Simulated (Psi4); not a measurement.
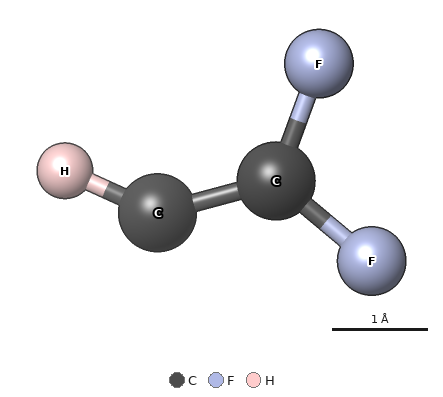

Figure 1. The input geometry (ball-and-stick view, seen on its broad side).

## C2HF2: property calculation

C2HF2, multiplicity 2, computed with B3LYP/aug-cc-pVDZ, UKS (Psi4 1.11).

The geometry comes from this level: PBE0-D4/def2-TZVP.

### The input (job.dat)
```
memory 1600 mb

molecule molecule1 {
  0 2
  C     -0.028200     0.912700    -0.014900
  C      0.163600    -0.366100     0.124600
  F      1.043800    -0.911700     0.932500
  F     -0.492600    -1.313200    -0.520300
  H     -0.636600     1.604500    -0.563400
  symmetry c1
}

set globals {
  basis aug-cc-pVDZ
  reference uks
  puream true
  scf_type cd
  dft_radial_points 99
  dft_spherical_points 590
  cholesky_tolerance 0.001
  maxiter 100
}

e, wfn = energy('b3lyp', return_wfn=True)
oeprop(wfn, 'DIPOLE', 'QUADRUPOLE', 'MULLIKEN_CHARGES', 'LOWDIN_CHARGES', title='B3LYP')
print_variables()
```

Machine: 1 thread of Intel Xeon @ 2.50GHz (Skylake/Cascade Lake), 96 GiB of memory available, shared host.

Command:
```bash
psi4 -n 1 job.dat job.out
```

### What the program printed
```
Psi4 1.11 release

   => Loading Basis Set <=

    Name: AUG-CC-PVDZ
    Role: ORBITAL
    Keyword: BASIS

         ---------------------------------------------------------
                                   SCF
                              UKS Reference
                        1 Threads,   1525 MiB Core
         ---------------------------------------------------------

  ==> Geometry <==

    Molecular point group: c1
    Full point group: C1

    Geometry (in Angstrom), charge = 0, multiplicity = 2:

       Center              X                  Y                   Z               Mass
    ------------   -----------------  -----------------  -----------------  -----------------
         C           -0.210014227953     1.453823584058    -0.151076229836    12.000000000000
         C           -0.018214227953     0.175023584058    -0.011576229836    12.000000000000
         F            0.861985772047    -0.370576415942     0.796323770164    18.998403162730
         F           -0.674414227953    -0.772076415942    -0.656476229836    18.998403162730
         H           -0.818414227953     2.145623584058    -0.699576229836     1.007825032230

  Running in c1 symmetry.

  Rotational constants: A =      0.38936  B =      0.36664  C =      0.18883 [cm^-1]
  Rotational constants: A =  11672.74899  B =  10991.68320  C =   5660.99154 [MHz]
  Nuclear repulsion =  109.976039922827638

  Charge       = 0
  Multiplicity = 2
  Electrons    = 31
  Nalpha       = 16
  Nbeta        = 15

  ==> Algorithm <==

  SCF Algorithm Type is CD.
  DIIS enabled.
  MOM disabled.
  Fractional occupation disabled.
  Guess Type is SAD.
  Energy threshold   = 1.00e-06
  Density threshold  = 1.00e-06
  Integral threshold = 1.00e-12

  ==> Primary Basis <==

  Basis Set: AUG-CC-PVDZ
    Blend: AUG-CC-PVDZ
    Number of shells: 41
    Number of basis functions: 101
    Number of Cartesian functions: 109
    Spherical Harmonics?: true
    Max angular momentum: 2

  ==> DFT Potential <==

   => LibXC <=

    Version 7.1.2

   => Composite Functional: B3LYP <=

    B3LYP Hyb-GGA Exchange-Correlation Functional

    Deriv               =              1
    GGA                 =           TRUE
    Meta                =          FALSE

    Exchange Hybrid     =           TRUE
    MP2 Hybrid          =          FALSE

   => Exchange Functionals <=

    0.0800   Slater exchange
    0.7200         Becke 88

   => Exact (HF) Exchange <=

    0.2000               HF

   => Correlation Functionals <=

    0.1900   Vosko, Wilk & Nusair (VWN5_RPA)
    0.8100   Lee, Yang & Parr

   => LibXC Density Thresholds  <==

    XC_HYB_GGA_XC_B3LYP:  1.00E-15

   => Molecular Quadrature <=

    Radial Scheme          =       TREUTLER
    Pruning Scheme         =           NONE
    Nuclear Scheme         =       TREUTLER

    Blocking Scheme        =         OCTREE
    BS radius alpha        =              1
    Pruning alpha          =              1
    Radial Points          =             99
    Spherical Points       =            590
    Total Points           =         284012
    Total Blocks           =           2092
    Max Points             =            256
    Max Functions          =            101
    Weights Tolerance      =       1.00E-15

  ==> Integral Setup <==

  ==> CDJK: Cholesky-decomposed J/K Matrices <==

    J tasked:                     Yes
    K tasked:                     Yes
    wK tasked:                     No
    Integrals threads:              1
    Memory [MiB]:                 368
    Algorithm:                   Core
    Integral Cache:              NONE
    Schwarz Cutoff:             1E-12
    Cholesky tolerance:      1.00E-03
    No. Cholesky vectors:         298

  Cached 100.0% of DFT collocation blocks in 0.758 [GiB].

  Minimum eigenvalue in the overlap matrix is 1.1269666847E-04.
  Reciprocal condition number of the overlap matrix is 1.5453144255E-05.
    Using symmetric orthogonalization.

  ==> Pre-Iterations <==

  SCF Guess: Superposition of Atomic Densities via on-the-fly atomic UHF (no occupation information).

   -------------------------
    Irrep   Nso     Nmo
   -------------------------
     A        101     101
   -------------------------
    Total     101     101
   -------------------------

  ==> Iterations <==

                        Total Energy        Delta E     RMS |[F,P]|

   @UKS iter SAD:  -276.00729590877256   -2.76007e+02   0.00000e+00
   @UKS iter   1:  -276.24837097236212   -2.41075e-01   5.38885e-03 ADIIS/DIIS
   @UKS iter   2:  -276.20648057339588    4.18904e-02   5.68903e-03 ADIIS/DIIS
   @UKS iter   3:  -276.39286525377622   -1.86385e-01   1.71982e-03 ADIIS/DIIS
   @UKS iter   4:  -276.40765282565729   -1.47876e-02   3.02734e-04 ADIIS/DIIS
   @UKS iter   5:  -276.40804347658730   -3.90651e-04   1.22601e-04 ADIIS/DIIS
   @UKS iter   6:  -276.40810907850312   -6.56019e-05   4.09072e-05 DIIS
   @UKS iter   7:  -276.40812853936848   -1.94609e-05   1.46585e-05 DIIS
   @UKS iter   8:  -276.40813670942214   -8.17005e-06   8.90436e-06 DIIS
   @UKS iter   9:  -276.40813799540371   -1.28598e-06   6.11450e-06 DIIS
   @UKS iter  10:  -276.40813847750087   -4.82097e-07   1.16858e-06 DIIS
   @UKS iter  11:  -276.40813850368784   -2.61870e-08   2.30605e-07 DIIS
  Energy and wave function converged.

  ==> Post-Iterations <==

   Electrons on quadrature grid:
      Nalpha   =   16.0000000505 ; deviation = 5.047e-08
      Nbeta    =   15.0000000282 ; deviation = 2.819e-08
      Ntotal   =   31.0000000787 ; deviation = 7.865e-08

   @Spin Contamination Metric:   8.295942923E-03
   @S^2 Expected:                7.500000000E-01
   @S^2 Observed:                7.582959429E-01
   @S   Expected:                5.000000000E-01
   @S   Observed:                5.000000000E-01

    Orbital Energies [Eh]
    ---------------------

    Alpha Occupied:

       1A    -24.765133     2A    -24.764205     3A    -10.376450
       4A    -10.240398     5A     -1.317577     6A     -1.256230
       7A     -0.811019     8A     -0.661239     9A     -0.604511
      10A     -0.551723    11A     -0.544476    12A     -0.469566
      13A     -0.466868    14A     -0.449471    15A     -0.301046
      16A     -0.294660

    Alpha Virtual:

      17A     -0.007781    18A     -0.003307    19A      0.022795
      20A      0.047297    21A      0.056450    22A      0.061024
      23A      0.076808    24A      0.091959    25A      0.096102
      26A      0.143574    27A      0.152334    28A      0.179946
      29A      0.182170    30A      0.203882    31A      0.221353
      32A      0.249271    33A      0.256898    34A      0.263068
      35A      0.270432    36A      0.286020    37A      0.288516
      38A      0.318119    39A      0.372410    40A      0.380964
      41A      0.402996    42A      0.452323    43A      0.475165
      44A      0.479836    45A      0.493205    46A      0.502673
      47A      0.521586    48A      0.576531    49A      0.581053
      50A      0.620241    51A      0.672428    52A      0.753442
      53A      0.772518    54A      0.790965    55A      0.827999
      56A      0.890434    57A      0.953541    58A      1.076894
      59A      1.170911    60A      1.188253    61A      1.197222
      62A      1.231407    63A      1.244312    64A      1.285723
      65A      1.307031    66A      1.322707    67A      1.340394
      68A      1.404021    69A      1.409699    70A      1.437958
      71A      1.475820    72A      1.514199    73A      1.556274
      74A      1.571707    75A      1.589858    76A      1.673947
      77A      1.766108    78A      1.781017    79A      1.809789
      80A      1.880388    81A      2.000768    82A      2.000911
      83A      2.152457    84A      2.193509    85A      2.238008
      86A      2.312443    87A      2.405327    88A      2.631286
      89A      2.948354    90A      3.067882    91A      3.478819
      92A      4.442933    93A      4.462671    94A      4.484160
      95A      4.498564    96A      4.514599    97A      4.517354
      98A      4.542187    99A      4.563633   100A      4.660685
     101A      4.752576

    Beta Occupied:

       1A    -24.763664     2A    -24.763435     3A    -10.377627
       4A    -10.224924     5A     -1.315416     6A     -1.253327
       7A     -0.787874     8A     -0.652669     9A     -0.597820
      10A     -0.546042    11A     -0.537066    12A     -0.467343
      13A     -0.461001    14A     -0.446118    15A     -0.282082

    Beta Virtual:

      16A     -0.134759    17A     -0.006178    18A      0.000854
      19A      0.023231    20A      0.054956    21A      0.058831
      22A      0.065199    23A      0.077881    24A      0.094171
      25A      0.098876    26A      0.146513    27A      0.158832
      28A      0.181065    29A      0.187880    30A      0.206568
      31A      0.223849    32A      0.253874    33A      0.256872
      34A      0.266202    35A      0.270536    36A      0.294381
      37A      0.299312    38A      0.325781    39A      0.379578
      40A      0.387773    41A      0.406083    42A      0.458037
      43A      0.476956    44A      0.483749    45A      0.506488
      46A      0.518401    47A      0.525656    48A      0.579009
      49A      0.600088    50A      0.631471    51A      0.677482
      52A      0.762428    53A      0.780715    54A      0.796391
      55A      0.828251    56A      0.899801    57A      0.971376
      58A      1.085285    59A      1.170527    60A      1.198223
      61A      1.200347    62A      1.234002    63A      1.247536
      64A      1.292026    65A      1.307390    66A      1.334065
      67A      1.363189    68A      1.404497    69A      1.416776
      70A      1.452988    71A      1.489092    72A      1.534793
      73A      1.562454    74A      1.580780    75A      1.603252
      76A      1.679191    77A      1.777656    78A      1.782679
      79A      1.820786    80A      1.887571    81A      2.007554
      82A      2.008853    83A      2.156385    84A      2.202447
      85A      2.256411    86A      2.334440    87A      2.415970
      88A      2.635697    89A      2.966872    90A      3.070619
      91A      3.485012    92A      4.443245    93A      4.463434
      94A      4.486509    95A      4.500737    96A      4.514600
      97A      4.521133    98A      4.543999    99A      4.566871
     100A      4.663975   101A      4.753870

    Final Occupation by Irrep:
              A
    DOCC [    15 ]
    SOCC [     1 ]
    NA   [    16 ]
    NB   [    15 ]

  @UKS Final Energy:  -276.40813850368784

   => Energetics <=

    Nuclear Repulsion Energy =            109.9760399228276384
    One-Electron Energy =                -598.8093235695203020
    Two-Electron Energy =                 238.3466946365020647
    DFT Exchange-Correlation Energy =     -25.9215494934972135
    Empirical Dispersion Energy =           0.0000000000000000
    VV10 Nonlocal Energy =                  0.0000000000000000
    Total Energy =                       -276.4081385036878373

  UHF NO Occupations:
  HONO-2 :   14  A 1.9992095
  HONO-1 :   15  A 1.9969053
  HONO-0 :   16  A 1.0000000
  LUNO+0 :   17  A 0.0030947
  LUNO+1 :   18  A 0.0007905
  LUNO+2 :   19  A 0.0001626
  LUNO+3 :   20  A 0.0000861

Computation Completed

Properties will be evaluated at   0.000000,   0.000000,   0.000000 [a0]

Properties computed using the SCF density matrix

 Multipole Moments:

 ------------------------------------------------------------------------------------
     Multipole            Electronic (a.u.)      Nuclear  (a.u.)        Total (a.u.)
 ------------------------------------------------------------------------------------

 L = 1.  Multiply by 2.5417464519 to convert [e a0] to [Debye]
 Dipole X            :          0.7216469           -0.9441848           -0.2225379
 Dipole Y            :         -2.6783417            3.0893831            0.4110414
 Dipole Z            :          0.5921029           -0.7877571           -0.1956543
 Magnitude           :                                                    0.5067136

 ------------------------------------------------------------------------------------

	total time  =         25 seconds =       0.42 minutes

Properties will be evaluated at   0.000000,   0.000000,   0.000000 [a0]

Properties computed using the B3LYP density matrix

 Multipole Moments:

 ------------------------------------------------------------------------------------
     Multipole            Electronic (a.u.)      Nuclear  (a.u.)        Total (a.u.)
 ------------------------------------------------------------------------------------

 L = 1.  Multiply by 2.5417464519 to convert [e a0] to [Debye]
 Dipole X            :          0.7216469           -0.9441848           -0.2225379
 Dipole Y            :         -2.6783417            3.0893831            0.4110414
 Dipole Z            :          0.5921029           -0.7877571           -0.1956543
 Magnitude           :                                                    0.5067136

 L = 2.  Multiply by 1.3450342976 to convert [e a0^2] to [Debye ang]
 Quadrupole XX       :        -58.1186035           41.8425753          -16.2760282
 Quadrupole XY       :          5.3144761           -6.4124494           -1.0979733
 Quadrupole XZ       :        -39.0327779           39.0195513           -0.0132266
 Quadrupole YY       :       -100.9924122           85.9554520          -15.0369602
 Quadrupole YZ       :          2.3157743           -3.3041420           -0.9883678
 Quadrupole ZZ       :        -52.8123226           36.4712437          -16.3410789
 Traceless XX        :         12.5225092          -12.9138483           -0.3913391
 Traceless YY        :        -30.3512994           31.1990283            0.8477289
 Traceless ZZ        :         17.8287902          -18.2851800           -0.4563898

 ------------------------------------------------------------------------------------
  Mulliken Charges: (a.u.)
   Center  Symbol    Alpha    Beta     Spin     Total
       1     C     3.56055  2.47323  1.08731 -0.03378
       2     C     2.31089  2.42529 -0.11440  1.26381
       3     F     4.68247  4.67374  0.00873 -0.35621
       4     F     4.70183  4.67041  0.03142 -0.37223
       5     H     0.74426  0.75732 -0.01306 -0.50158

   Total alpha = 16.00000, Total beta = 15.00000, Total charge =  0.00000

  Lowdin Charges: (a.u.)
   Center  Symbol    Alpha    Beta     Spin     Total
       1     C     3.24841  2.48285  0.76556  0.26874
       2     C     3.28272  3.17678  0.10595 -0.45950
       3     F     4.43604  4.41973  0.01631  0.14422
       4     F     4.45019  4.40917  0.04102  0.14064
       5     H     0.58263  0.51147  0.07116 -0.09410

  Total alpha = 16.00000, Total beta = 15.00000, Total charge = -0.00000

  Variable Map:
  ----------------------------------------------------------------------------
  "CURRENT ENERGY"              =>    -276.408138503688
  "CURRENT REFERENCE ENERGY"    =>    -276.408138503688
  "DD SOLVATION ENERGY"         =>       0.000000000000
  "DFT FUNCTIONAL TOTAL ENERGY" =>    -276.408138503688
  "DFT TOTAL ENERGY"            =>    -276.408138503688
  "DFT VV10 ENERGY"             =>       0.000000000000
  "DFT XC ENERGY"               =>     -25.921549493497
  "GRID ELECTRONS ALPHA"        =>      16.000000050466
  "GRID ELECTRONS BETA"         =>      15.000000028187
  "GRID ELECTRONS TOTAL"        =>      31.000000078653
  "NUCLEAR REPULSION ENERGY"    =>     109.976039922828
  "ONE-ELECTRON ENERGY"         =>    -598.809323569520
  "PCM POLARIZATION ENERGY"     =>       0.000000000000
  "PE ENERGY"                   =>       0.000000000000
  "SCF ITERATION ENERGY"        =>    -276.408138503688
  "SCF ITERATIONS"              =>      11.000000000000
  "SCF TOTAL ENERGY"            =>    -276.408138503688
  "TWO-ELECTRON ENERGY"         =>     238.346694636502
  "XC GRID RADIAL POINTS"       =>      99.000000000000
  "XC GRID SPHERICAL POINTS"    =>     590.000000000000
  "XC GRID TOTAL POINTS"        =>  284012.000000000000

  Array Variable Map:
  ----------------------------------------------------------------------------
  "B3LYP DIPOLE"                =>      -0.222537907051 ... -0.195654287051 1 by 3
  "B3LYP QUADRUPOLE"            =>     -16.276028206745 ... -16.341078881811 1 by 6
  "CURRENT DIPOLE"              =>      -0.222537907051 ... -0.195654287051 1 by 3
  "SCF DIPOLE"                  =>      -0.222537907051 ... -0.195654287051 1 by 3
  "SCF TOTAL ENERGIES"          =>    -276.007295908773 ... -276.408138503688 1 by 12

    Psi4 run time: 0:00:24.27
```

### Summary

```json
{"quantity": "outcome", "value": "converged"}
{"quantity": "total energy", "value": "−276.408139 hartree"}
{"quantity": "basis functions", "value": "101"}
{"quantity": "⟨S²⟩", "value": "0.758"}
{"quantity": "dipole moment", "value": "1.29 D"}
{"quantity": "wall time", "value": "26 s"}
{"quantity": "peak memory", "value": "1 GiB"}
```
